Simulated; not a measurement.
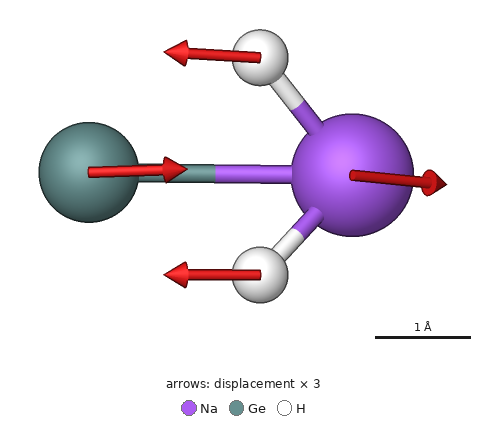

This is a relaxation of NaGeH₂ (multiplicity 2). The starting structure is drawn; red arrows show the displacements, 3 times their true length. The two geometries are superimposed by the best rigid fit.

A ball-and-stick model, seen face on.

The calculation used UKS PBE-D4/def2-SVP. Settings: force threshold 0.03 eV/Å; at most 250 steps.

Describe the change and its energy.

Answer. The Na atom moves most after the best rigid fit: 0.41 Å. By element the largest moves are Na 0.41 Å, Ge 0.36 Å, H 0.35 Å. Among the contacts that change: H–Na 1.656 → 2.253 Å, Ge–H 2.189 → 1.673 Å, Ge–Na 2.781 → 2.812 Å. Bond angles that change, for instance: H–Na–H 88.4° → 62.2°, Ge–Na–H 51.9° → 36.5°. Over 6 geometry steps the energy falls by 207.6 kJ/mol. Largest force component: 2.7 eV/Å at the start, 0.017 eV/Å at the end. The run took 11 s on 2 threads of Intel Xeon Platinum 8259CL @ 2.50GHz (shared host).
